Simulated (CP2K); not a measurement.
# Isocyanic acid: O 1s absorption

The O K edge of one free molecule of isocyanic acid (CHNO), computed by linear-response time-dependent DFT in CP2K (PBE with 45 % exact exchange, aug-cc-pVTZ basis) at a relaxed geometry; the core level is corrected by the GW2X method. Each line is drawn as a Gaussian of 0.5 eV full width. The dashed line marks the ionisation threshold.

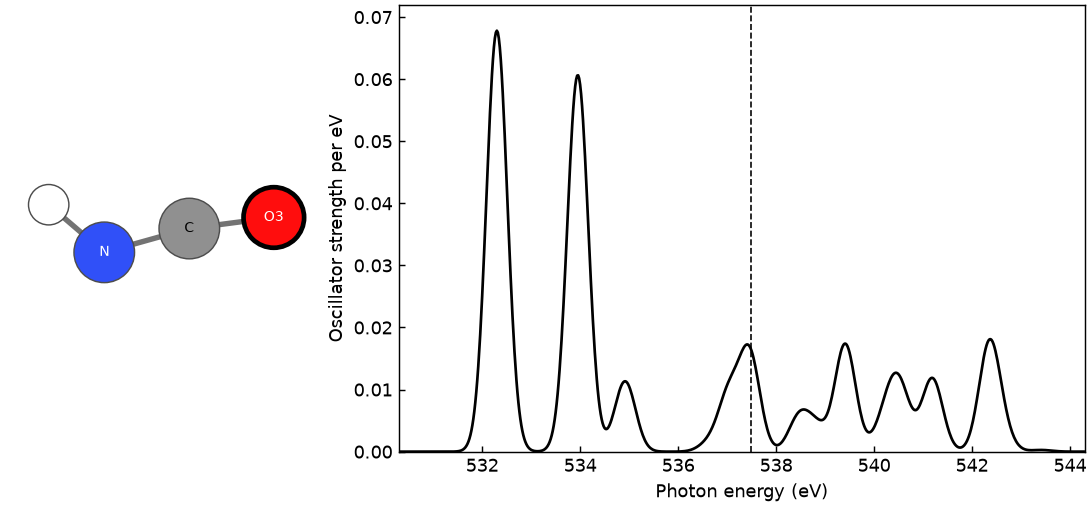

The first maximum lies at 532.3 eV, 5.2 eV below the threshold at 537.5 eV. Vibrations and relativity are left out; lines and thresholds can be off by up to about 3 eV. Past the threshold the finite basis replaces the continuum by separate lines, which shouldn't be read one by one.

Measured cost: 21 s on 2 threads of Arm Neoverse V1, shared host (CP2K, core-level spectrum, PBEh(45%), all-electron, CHNO, 4 atoms, basis aug-cc-pVTZ).
